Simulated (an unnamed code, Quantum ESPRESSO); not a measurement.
# 1T-TiS2, 2 layers, AA stacking against a metal electrode: the electrode's level over the Fermi level at a withheld member of a series

How the rows were computed: Quantum ESPRESSO 7.5, PBE, GBRV ultrasoft. The slab is relaxed neutral under PBE-D3(BJ), then held. ESM with bc3: vacuum below and a metal electrode about 6 Å above the top atoms. Fermi-Dirac smearing of 0.004 Ry and a dense mesh. Charges are set per cell from the starting area. The series steps the charge of the slab (positive: electrons removed).

| charge of the slab | electrode's level over the Fermi level (eV) |
| --- | --- |
| 1 ×10¹³ e/cm² | 6.878 |
| 2 ×10¹³ e/cm² | 7.925 |
| 3 ×10¹³ e/cm² | 8.977 |
| 4.5 ×10¹³ e/cm² | 10.565 |
| 7 ×10¹³ e/cm² | 13.228 |
| 8 ×10¹³ e/cm² | 14.296 |

One more run was made and is withheld. What is the electrode's level over the Fermi level at 6 ×10¹³ e/cm²?

**Fit.** The rows at 4.5 ×10¹³ e/cm² and 7 ×10¹³ e/cm² give a slope of (13.228 − (10.565))/(7 − (4.5)) = 1.065, so a straight line gives 12.163 eV. A parabola through these and the row at 3 ×10¹³ e/cm² gives 12.160 eV.

What the calculation gave: 12.161 eV. The line misses by +0.002 and the parabola by −0.001 eV. Both misses are under 5 % of the step from the nearer row.

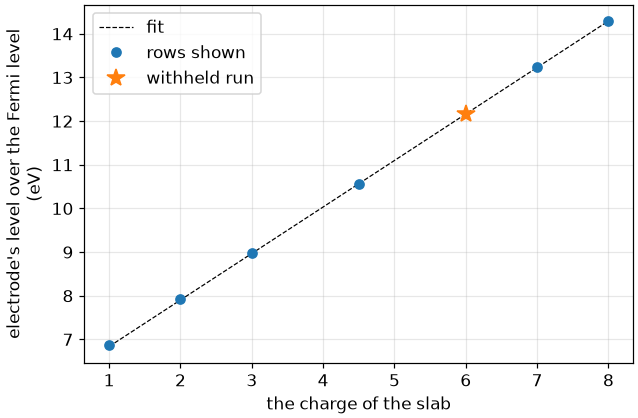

The rows shown, the fit and the withheld run.

Caveats: Vacuum fills the gap; ions don't answer the charge; added electrons can spill towards the electrode at the most negative charges. Charges count on the starting cell, which the relaxation changed by some per cent. Members without a usable value, or on the other side of zero field or charge, are not listed.

Wall times in the study that this comes from, which may hold more runs than are used here (Quantum ESPRESSO's pw.x, SCF, PBE, TiS2, 6 atoms, k-mesh 24×24×1, cutoff 40 Ry): 10 runs, 4.6 to 5.9 min each, on 4 MPI ranks of Arm Neoverse V1, shared host.
